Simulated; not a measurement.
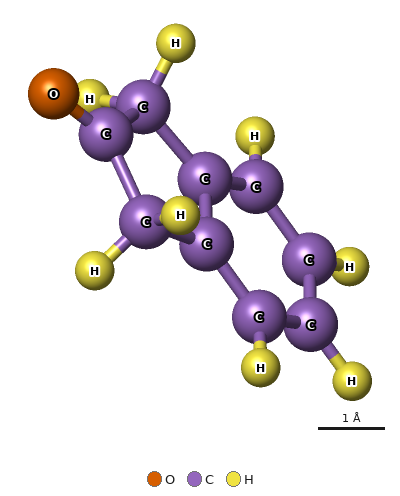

Figure 1. The structure as given in the input (ball-and-stick view, seen at a tilt). Bond lengths as drawn: C–C 1.38 to 1.52 Å, C–H 1.08 to 1.09 Å and C–O 1.20 Å.

**Geometry relaxation, with input and output: C9H8O**

System: C9H8O, SMILES O=C1Cc2ccccc2C1.
Method: RKS PBE-D4/def2-SVP.

The geometry comes from this level: GFN2-xTB.

The input
```yaml
crystal:
  periodic: [false, false, false]
  atoms:
    - { symbol: O, position_ang: [-3.22165, -0.55126, -0.07542] }
    - { symbol: C, position_ang: [-2.03793, -0.34848, -0.04939] }
    - { symbol: C, position_ang: [-1.36869, 1.00957, -0.16812] }
    - { symbol: C, position_ang: [0.0955, 0.71889, -0.07295] }
    - { symbol: C, position_ang: [1.15203, 1.6073, -0.12251] }
    - { symbol: C, position_ang: [2.44515, 1.11664, -0.01542] }
    - { symbol: C, position_ang: [2.67377, -0.24072, 0.13755] }
    - { symbol: C, position_ang: [1.6137, -1.13404, 0.18849] }
    - { symbol: C, position_ang: [0.32548, -0.64685, 0.083] }
    - { symbol: C, position_ang: [-0.96165, -1.40832, 0.11252] }
    - { symbol: H, position_ang: [-1.72124, 1.66854, 0.62904] }
    - { symbol: H, position_ang: [-1.64655, 1.4792, -1.115] }
    - { symbol: H, position_ang: [0.97625, 2.66633, -0.24204] }
    - { symbol: H, position_ang: [3.28076, 1.79966, -0.05202] }
    - { symbol: H, position_ang: [3.68622, -0.60751, 0.21824] }
    - { symbol: H, position_ang: [1.79449, -2.19221, 0.30815] }
    - { symbol: H, position_ang: [-1.11269, -1.95033, 1.04905] }
    - { symbol: H, position_ang: [-1.03784, -2.14066, -0.69487] }
basis:
  gaussian: { orbitals: def2-SVP }
hamiltonian:
  xc: pbe
  dispersion: d4
relax:
  f_tol: 0.03
  max_steps: 200
```

Machine: 8 threads of Intel Xeon @ 2.50GHz (Skylake/Cascade Lake), 189 GiB of memory available, shared host.

Launched with:
```bash
dft run input.yaml --threads 8 --pin off --max-ram 22528MiB --backend cpu --events-out ev --progress --plain --runs-dir out
```

What the program printed
```
The last accepted step is kept in [file] (removed where the run ends without a failure and the disk answers)
Engine: dft, x86_64-unknown-linux-gnu
Functional definition: PBE
  parameter kappa = 0.804
  parameter beta = 0.06672455060314922
  exchange = pbe_x(kappa = kappa, mu = beta*pi^2/3)
  correlation = pbe_c(beta = beta)
2029 factors; their error is unknown
mean field evaluation 1: about -11472.8155 eV, gradient 7.6e1 eV
mean field evaluation 2: about -11460.4131 eV, gradient 1.1e2 eV
mean field evaluation 4: about -11487.6828 eV, gradient 1.0e1 eV
mean field evaluation 8: about -11487.8997 eV, gradient 9.1e-2 eV
mean field evaluation 16: about -11487.7827 eV, gradient 4.9e-4 eV
mean field -11487.78268447 eV, -422.1682269556 hartree, gradient 4.0e-5 eV, S^2 0.000000; 0 other end points of the search recorded, 0 dependent functions left out
the calculation of the forces begins
reference -11487.78272133 eV, -422.1682283100 hartree; 35, 35 occupied and 145, 145 virtual orbitals, 2029 factors
relax step   1: F+E_penalty+E_count = -11488.33673890 eV  Δ(F+E_penalty+E_count) = +0.000e0 eV  max|allowed force component| = 1.192e0 eV/Å  Δτ_max = 0.0000 Å  (31 SCF iters, accepted)
these checks for a lower state are left out or cut short: starts, cluster_reference, orbital_swaps, neighbouring_geometries, increment
2029 factors; their error is unknown
mean field -11487.92076494 eV, -422.1733013193 hartree, gradient 1.6e-5 eV, S^2 0.000000; 0 other end points of the search recorded, 0 dependent functions left out
the calculation of the forces begins
reference -11487.92080233 eV, -422.1733026934 hartree; 35, 35 occupied and 145, 145 virtual orbitals, 2029 factors
relax step   2: F+E_penalty+E_count = -11488.46942325 eV  Δ(F+E_penalty+E_count) = -1.327e-1 eV  max|allowed force component| = 1.927e-1 eV/Å  Δτ_max = 0.0406 Å  (34 SCF iters, accepted)
these checks for a lower state are left out or cut short: starts, cluster_reference, orbital_swaps, neighbouring_geometries, increment
2029 factors; their error is unknown
mean field evaluation 32: about -11487.9346 eV, gradient 1.7e-5 eV
mean field -11487.93460708 eV, -422.1738100084 hartree, gradient 1.7e-5 eV, S^2 0.000000; 0 other end points of the search recorded, 0 dependent functions left out
the calculation of the forces begins
reference -11487.93464465 eV, -422.1738113891 hartree; 35, 35 occupied and 145, 145 virtual orbitals, 2029 factors
relax step   3: F+E_penalty+E_count = -11488.48115455 eV  Δ(F+E_penalty+E_count) = -1.173e-2 eV  max|allowed force component| = 1.032e-1 eV/Å  Δτ_max = 0.0165 Å  (35 SCF iters, accepted)
these checks for a lower state are left out or cut short: starts, cluster_reference, orbital_swaps, neighbouring_geometries, increment
2029 factors; their error is unknown
mean field -11487.93475366 eV, -422.1738153951 hartree, gradient 1.7e-5 eV, S^2 0.000000; 0 other end points of the search recorded, 0 dependent functions left out
the calculation of the forces begins
reference -11487.93479122 eV, -422.1738167756 hartree; 35, 35 occupied and 145, 145 virtual orbitals, 2029 factors
relax step   4: F+E_penalty+E_count = -11488.48120838 eV  Δ(F+E_penalty+E_count) = -5.384e-5 eV  max|allowed force component| = 4.290e-2 eV/Å  Δτ_max = 0.0043 Å  (36 SCF iters, accepted)
these checks for a lower state are left out or cut short: starts, cluster_reference, orbital_swaps, neighbouring_geometries, increment
2029 factors; their error is unknown
mean field -11487.93486321 eV, -422.1738194209 hartree, gradient 1.7e-5 eV, S^2 0.000000; 0 other end points of the search recorded, 0 dependent functions left out
the calculation of the forces begins
reference -11487.93490077 eV, -422.1738208014 hartree; 35, 35 occupied and 145, 145 virtual orbitals, 2029 factors
relax step   5: F+E_penalty+E_count = -11488.48133976 eV  Δ(F+E_penalty+E_count) = -1.314e-4 eV  max|allowed force component| = 3.059e-2 eV/Å  Δτ_max = 0.0033 Å  (35 SCF iters, accepted)
these checks for a lower state are left out or cut short: starts, cluster_reference, orbital_swaps, neighbouring_geometries, increment
2029 factors; their error is unknown
mean field -11487.93488587 eV, -422.1738202540 hartree, gradient 1.7e-5 eV, S^2 0.000000; 0 other end points of the search recorded, 0 dependent functions left out
the calculation of the forces begins
reference -11487.93492344 eV, -422.1738216344 hartree; 35, 35 occupied and 145, 145 virtual orbitals, 2029 factors
relax step   6: F+E_penalty+E_count = -11488.48136955 eV  Δ(F+E_penalty+E_count) = -2.979e-5 eV  max|allowed force component| = 6.943e-4 eV/Å  Δτ_max = 0.0015 Å  (36 SCF iters, accepted)
2029 factors; their error is unknown
mean field evaluation 64: about -11486.3032 eV, gradient 3.0e1 eV
```

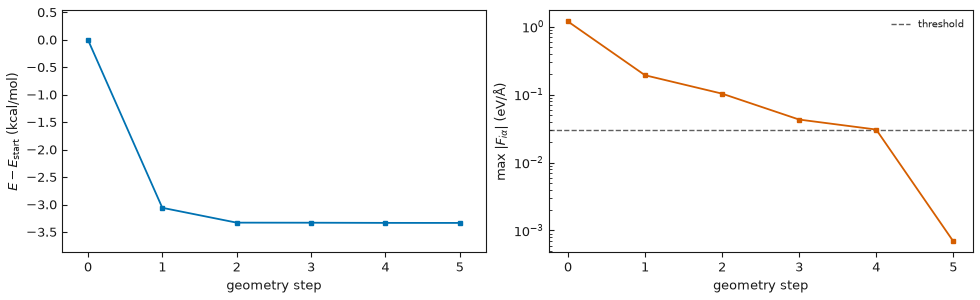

Figure 2. Progress of the relaxation, step by step (the first geometry is step 0 here and step 1 in the log).

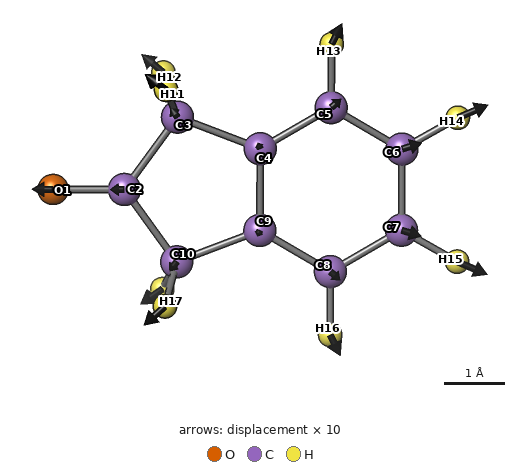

Figure 3. The starting structure with the displacements as black arrows, magnified 10 times (ball-and-stick view, seen at a tilt). The two geometries are laid on each other by the best rigid fit. Over 5 geometry steps the energy falls by 3.34 kcal/mol. The largest force component goes from 1.2 to 0.00069 eV/Å. The largest moves after the best rigid fit, 0.057 Å, are those of H14 and H15. Largest moves by element: H 0.057 Å, O 0.037 Å, C 0.036 Å. Among the contacts that change: C4–C9 1.394 → 1.415 Å, C5–H13 1.080 → 1.101 Å, C6–C7 1.385 → 1.406 Å, C2–C10 1.519 → 1.540 Å. (Atoms are counted from 1 in the order of the input.)

```
mean field -11487.93488587 eV, -422.1738202540 hartree, gradient 1.7e-5 eV, S^2 0.000000; 1 other end points of the search recorded, 0 dependent functions left out
the calculation of the forces begins
reference -11487.93492344 eV, -422.1738216344 hartree; 35, 35 occupied and 145, 145 virtual orbitals, 2029 factors
Total energy: -11488.48140711 eV, -422.1939045389 hartree
Atom 0 at    -3.257960    -0.557183    -0.076957 Å, force     0.000694     0.000170     0.000209 eV/Å
Atom 1 at    -2.062607    -0.352733    -0.048841 Å, force     0.000345    -0.000053    -0.000475 eV/Å
Atom 2 at    -1.383669     1.024436    -0.168520 Å, force    -0.000021     0.000012     0.000072 eV/Å
Atom 3 at     0.089419     0.728616    -0.074438 Å, force    -0.000481    -0.000201    -0.000302 eV/Å
Atom 4 at     1.166615     1.624858    -0.125249 Å, force     0.000325    -0.000277     0.000083 eV/Å
Atom 5 at     2.477493     1.132588    -0.017002 Å, force    -0.000122    -0.000070    -0.000017 eV/Å
Atom 6 at     2.709411    -0.245088     0.140776 Å, force    -0.000129     0.000056     0.000256 eV/Å
Atom 7 at     1.633020    -1.145751     0.192104 Å, force     0.000186     0.000357     0.000130 eV/Å
Atom 8 at     0.322827    -0.657924     0.084384 Å, force    -0.000447     0.000031    -0.000233 eV/Å
Atom 9 at    -0.970981    -1.427095     0.112333 Å, force    -0.000005     0.000063     0.000354 eV/Å
Atom 10 at    -1.762863     1.692238     0.636150 Å, force    -0.000021     0.000276    -0.000172 eV/Å
Atom 11 at    -1.688361     1.502207    -1.125685 Å, force    -0.000028     0.000413     0.000222 eV/Å
Atom 12 at     0.988118     2.704462    -0.248803 Å, force    -0.000160     0.000004     0.000076 eV/Å
Atom 13 at     3.328551     1.829603    -0.055905 Å, force    -0.000080     0.000019    -0.000109 eV/Å
Atom 14 at     3.740925    -0.620041     0.224637 Å, force    -0.000072    -0.000060    -0.000033 eV/Å
Atom 15 at     1.817821    -2.224274     0.315833 Å, force    -0.000138    -0.000064    -0.000139 eV/Å
Atom 16 at    -1.143440    -1.987204     1.057733 Å, force     0.000055    -0.000367    -0.000147 eV/Å
Atom 17 at    -1.069209    -2.175964    -0.704250 Å, force     0.000097    -0.000311     0.000227 eV/Å
Dipole moment:     0.459085     0.078509     0.010696 e Å
```

Trajectory as extended XYZ (Å, eV, eV/Å), 6 frames, from step=1 to step=6
```
18
Properties=species:S:1:pos:R:3:forces:R:3 step=1 energy=-11488.33674
O    -3.2216   -0.5513   -0.0754   -1.1918  -0.2008  -0.0344
C    -2.0379   -0.3485   -0.0494    0.4714   0.0700   0.0317
C    -1.3687    1.0096   -0.1681    0.4123  -0.0360   0.0210
C     0.0955    0.7189   -0.0730   -0.6072   0.2460  -0.0607
C     1.1520    1.6073   -0.1225    0.0927   0.1582  -0.0113
C     2.4451    1.1166   -0.0154    0.1373   0.2681  -0.0238
C     2.6738   -0.2407    0.1376    0.2175  -0.2074   0.0323
C     1.6137   -1.1340    0.1885    0.1395  -0.1182   0.0170
C     0.3255   -0.6469    0.0830   -0.4934  -0.4371   0.0362
C    -0.9617   -1.4083    0.1125    0.3712   0.1861  -0.0278
H    -1.7212    1.6685    0.6290   -0.3068   0.4040   0.4114
H    -1.6465    1.4792   -1.1150   -0.2589   0.3032  -0.5096
H     0.9762    2.6663   -0.2420   -0.1177   0.7382  -0.0849
H     3.2808    1.7997   -0.0520    0.5905   0.4743  -0.0261
H     3.6862   -0.6075    0.2182    0.7127  -0.2512   0.0572
H     1.7945   -2.1922    0.3081    0.1305  -0.7360   0.0852
H    -1.1127   -1.9503    1.0491   -0.1674  -0.3794   0.5077
H    -1.0378   -2.1407   -0.6949   -0.1325  -0.4820  -0.4209
18
Properties=species:S:1:pos:R:3:forces:R:3 step=2 energy=-11488.46942
O    -3.2489   -0.5557   -0.0759   -0.1313  -0.0195   0.0040
C    -2.0541   -0.3510   -0.0472   -0.1283  -0.0323  -0.0269
C    -1.3805    1.0186   -0.1683    0.1852   0.0252   0.0151
C     0.0914    0.7255   -0.0736   -0.1884   0.1044  -0.0177
C     1.1618    1.6208   -0.1242    0.0532   0.0177  -0.0016
C     2.4681    1.1279   -0.0164    0.0202   0.1052  -0.0102
C     2.6991   -0.2437    0.1399    0.0535  -0.0925   0.0116
C     1.6273   -1.1435    0.1912    0.0557   0.0012   0.0062
C     0.3238   -0.6543    0.0846   -0.1436  -0.1619   0.0054
C    -0.9698   -1.4207    0.1119    0.1781   0.0477   0.0120
H    -1.7503    1.6848    0.6339   -0.0969   0.1205   0.1126
H    -1.6750    1.4930   -1.1235   -0.0880   0.0882  -0.1427
H     0.9842    2.6947   -0.2472   -0.0318   0.1927  -0.0215
H     3.3154    1.8208   -0.0548    0.1513   0.1227  -0.0069
H     3.7257   -0.6160    0.2226    0.1830  -0.0655   0.0151
H     1.8111   -2.2164    0.3138    0.0331  -0.1925   0.0216
H    -1.1342   -1.9755    1.0548   -0.0559  -0.1191   0.1412
H    -1.0599   -2.1634   -0.7032   -0.0492  -0.1422  -0.1170
18
Properties=species:S:1:pos:R:3:forces:R:3 step=3 energy=-11488.48115
O    -3.2572   -0.5570   -0.0764    0.0449   0.0064  -0.0163
C    -2.0610   -0.3527   -0.0515   -0.1032  -0.0140   0.0524
C    -1.3843    1.0237   -0.1683    0.0502   0.0189  -0.0223
C     0.0899    0.7284   -0.0751   -0.0288   0.0148  -0.0022
C     1.1663    1.6253   -0.1256    0.0154  -0.0134   0.0029
C     2.4771    1.1324   -0.0171   -0.0047   0.0142  -0.0017
C     2.7090   -0.2450    0.1407    0.0001  -0.0148   0.0033
C     1.6329   -1.1463    0.1920    0.0102   0.0172  -0.0065
C     0.3233   -0.6579    0.0832   -0.0224  -0.0223   0.0100
C    -0.9718   -1.4266    0.1123    0.0531  -0.0037  -0.0195
H    -1.7626    1.6908    0.6371   -0.0064  -0.0020   0.0026
H    -1.6884    1.5026   -1.1250   -0.0022   0.0059  -0.0022
H     0.9882    2.7049   -0.2485   -0.0026   0.0037  -0.0012
H     3.3283    1.8291   -0.0556    0.0019   0.0019  -0.0005
H     3.7405   -0.6195    0.2251    0.0025  -0.0013  -0.0002
H     1.8181   -2.2246    0.3158   -0.0013  -0.0043   0.0010
H    -1.1436   -1.9852    1.0585   -0.0064  -0.0001   0.0019
H    -1.0694   -2.1764   -0.7033   -0.0002  -0.0071  -0.0013
18
Properties=species:S:1:pos:R:3:forces:R:3 step=4 energy=-11488.48121
O    -3.2603   -0.5576   -0.0775    0.0399   0.0066  -0.0014
C    -2.0648   -0.3532   -0.0495    0.0289   0.0055   0.0078
C    -1.3836    1.0251   -0.1686   -0.0144  -0.0429   0.0021
C     0.0889    0.7284   -0.0746    0.0057  -0.0001  -0.0001
C     1.1661    1.6246   -0.1254    0.0065   0.0036   0.0005
C     2.4770    1.1325   -0.0170   -0.0028   0.0007  -0.0002
C     2.7089   -0.2451    0.1407   -0.0024  -0.0015   0.0003
C     1.6325   -1.1457    0.1919    0.0072  -0.0014  -0.0002
C     0.3223   -0.6580    0.0841    0.0054   0.0022   0.0016
C    -0.9707   -1.4277    0.1125   -0.0273   0.0354  -0.0081
H    -1.7609    1.6928    0.6362   -0.0127   0.0089   0.0133
H    -1.6864    1.5038   -1.1251   -0.0118   0.0068  -0.0166
H     0.9880    2.7044   -0.2487   -0.0021  -0.0018  -0.0002
H     3.3281    1.8294   -0.0558    0.0001   0.0016  -0.0003
H     3.7405   -0.6199    0.2247    0.0006  -0.0015   0.0000
H     1.8177   -2.2242    0.3156   -0.0026   0.0010  -0.0001
H    -1.1412   -1.9869    1.0580   -0.0102  -0.0095   0.0158
H    -1.0671   -2.1768   -0.7032   -0.0078  -0.0135  -0.0141
18
Properties=species:S:1:pos:R:3:forces:R:3 step=5 energy=-11488.48134
O    -3.2578   -0.5572   -0.0769    0.0019   0.0016   0.0095
C    -2.0624   -0.3525   -0.0473   -0.0119  -0.0062  -0.0306
C    -1.3839    1.0244   -0.1686    0.0094   0.0043   0.0114
C     0.0894    0.7287   -0.0739   -0.0048   0.0034  -0.0022
C     1.1665    1.6251   -0.1250    0.0044  -0.0038   0.0009
C     2.4774    1.1326   -0.0169   -0.0006   0.0016  -0.0006
C     2.7093   -0.2451    0.1409    0.0000  -0.0019  -0.0009
C     1.6330   -1.1459    0.1923    0.0028   0.0052   0.0016
C     0.3228   -0.6579    0.0849   -0.0031  -0.0052  -0.0030
C    -0.9712   -1.4272    0.1122    0.0095   0.0022   0.0129
H    -1.7632    1.6928    0.6356    0.0013   0.0011  -0.0022
H    -1.6881    1.5016   -1.1263   -0.0015  -0.0032   0.0026
H     0.9882    2.7047   -0.2489   -0.0011  -0.0017   0.0005
H     3.3286    1.8295   -0.0562   -0.0017  -0.0010   0.0005
H     3.7410   -0.6200    0.2244   -0.0020   0.0005   0.0003
H     1.8180   -2.2245    0.3158   -0.0016   0.0013  -0.0004
H    -1.1435   -1.9879    1.0573    0.0015  -0.0013  -0.0021
H    -1.0692   -2.1755   -0.7050   -0.0023   0.0031   0.0017
18
Properties=species:S:1:pos:R:3:forces:R:3 step=6 energy=-11488.48137
O    -3.2580   -0.5572   -0.0770    0.0007   0.0002   0.0002
C    -2.0626   -0.3527   -0.0488    0.0003  -0.0001  -0.0005
C    -1.3837    1.0244   -0.1685    0.0000   0.0000   0.0001
C     0.0894    0.7286   -0.0744   -0.0005  -0.0002  -0.0003
C     1.1666    1.6249   -0.1252    0.0003  -0.0003   0.0001
C     2.4775    1.1326   -0.0170   -0.0001  -0.0001   0.0000
C     2.7094   -0.2451    0.1408   -0.0001   0.0001   0.0003
C     1.6330   -1.1458    0.1921    0.0002   0.0004   0.0001
C     0.3228   -0.6579    0.0844   -0.0004   0.0000  -0.0002
C    -0.9710   -1.4271    0.1123    0.0000   0.0001   0.0004
H    -1.7629    1.6922    0.6361    0.0000   0.0003  -0.0002
H    -1.6884    1.5022   -1.1257    0.0000   0.0004   0.0002
H     0.9881    2.7045   -0.2488   -0.0002   0.0000   0.0001
H     3.3286    1.8296   -0.0559   -0.0001   0.0000  -0.0001
H     3.7409   -0.6200    0.2246   -0.0001  -0.0001   0.0000
H     1.8178   -2.2243    0.3158   -0.0001  -0.0001  -0.0001
H    -1.1434   -1.9872    1.0577    0.0001  -0.0004  -0.0001
H    -1.0692   -2.1760   -0.7043    0.0001  -0.0003   0.0002
```

Results in brief

```json
{"quantity": "outcome", "value": "converged"}
{"quantity": "total energy", "value": "−11488.4814 eV"}
{"quantity": "mean-field energy", "value": "−11487.9349 eV"}
{"quantity": "SCF solution under orbital rotations", "value": "stable"}
{"quantity": "largest force (length of the vector) at the end", "value": "0.001 eV/Å"}
{"quantity": "wall time", "value": "22 s (CPU time 2.3 min)"}
{"quantity": "peak memory", "value": "0.3 GiB"}
```
